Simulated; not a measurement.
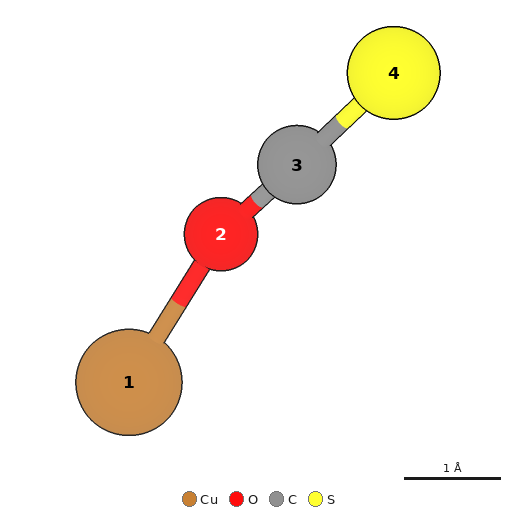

Orthographic view with a scale bar. The species has charge +1 and is a spin singlet. Computed geometry: PBE-D4/def2-SVP optimisation. No frequency run is at hand to confirm it as a minimum. Other spin states may lie lower.

Reconstruct the coordinates (Å) as seen: x to the right, y up, z towards the viewer, origin at the mean of the atomic positions.

```xyz
4
CCuOS
Cu  -1.37  -1.77  -0.82
O   -0.41  -0.22  -0.30
C    0.38   0.51   0.23
S    1.40   1.47   0.89
```

The calculation behind this (4 atoms in its input) needed 2.5 s of wall time on 4 threads of Intel Xeon 6975P-C. The host was shared, and the program was a development build.
